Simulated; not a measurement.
# CaI2 between doped PbI2 leads: predicting the conductance at another density

**Method.** Plane waves with PAW datasets, PBE. The stack is PbI2 18 / CaI2 3 planes of PbI2 (1T layers) and CaI2 (1T layers). Added electrons are compensated by a uniform background, densities are means over the cell, and G is the conductance at 300 K on a typed mesh. The net has a side of 4.49 Å , chosen from lattice constants near PBE's, with joins as laid. The error is the largest of the program's estimates from energy step, mesh, the leads' potential steps and neutrality.

The runs shown:

```
electrons (cm⁻³)  G (S/m²)  error (%)  lead step (meV)  G over the bare lead's
            1e20   9.87e11         82                9                    0.14
            1e21   9.69e12         31                3                    0.15
```

**Question.** A third run has 2e20 electrons a cm³. Take G ∝ nᵏ through the two rows and predict its conductance.

Working: The power is ln(9.69e12 / 9.87e11) / ln(1e21 / 1e20) = 2.28 / 2.30 = 0.99 (unrounded values). Then G = 9.87e11 × (2e20 / 1e20)^0.99 = 1.96e12 S/m².

Check: The run gave 1.38e12 S/m², with an error estimate of 70 %. The prediction is 1.42 times that, too high by 42 %. A miss of this size lies within the runs' error estimates taken together.

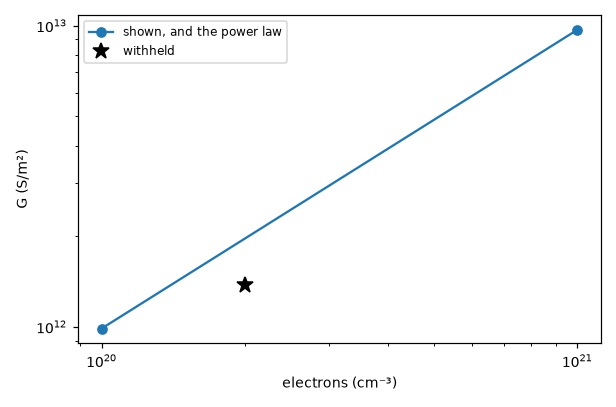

Power law and withheld run.

**Limits.** The background also charges the layer, so its barrier shifts with the density. Light carriers are counted roughly on such meshes. No spin-orbit coupling or scattering. The rows shown are chosen by tests on error estimates (under 100 to 120 %), lead steps (under 150 meV, though the program warns over 25), intact interfaces and, for fits, a steady trend in the rows shown; the data set holds 51 series of this kind, and not all pass.

Measured cost of this study's runs, whether or not they are used above (cutoff 420 eV), all on 8 threads of Arm Neoverse V1, shared host:

| run | level | formula | atoms | charge | k-mesh | wall time |
| --- | --- | --- | --- | --- | --- | --- |
| cell relaxation | PBE+D3(BJ) | CaI2 | 3 | 0 | 6×6×4 | 4.1 s |
| SCF and bands | PBE | CaI2 | 3 | 0 | 6×6×4 | 3.6 s |
| cell relaxation | PBE+D3(BJ) | PbI2 | 3 | 0 | 6×6×4 | 3.3 s |
| SCF and bands | PBE | PbI2 | 3 | 0 | 6×6×4 | 3.6 s |
| SCF and transmission | PBE | CaPb6I14 | 21 | -0.17186 | 12×12×3 | 22 min |
| SCF and transmission | PBE | CaPb6I14 | 21 | -0.08593 | 12×12×3 | 12 min |
| SCF and transmission | PBE | CaPb6I14 | 21 | -0.85931 | 12×12×3 | 15 min |

[Logs are printed without paths, hosts, clocks, repeated set-up lines and the standing remarks that a program may print on its own settings, such as how far it seeks lower states.]
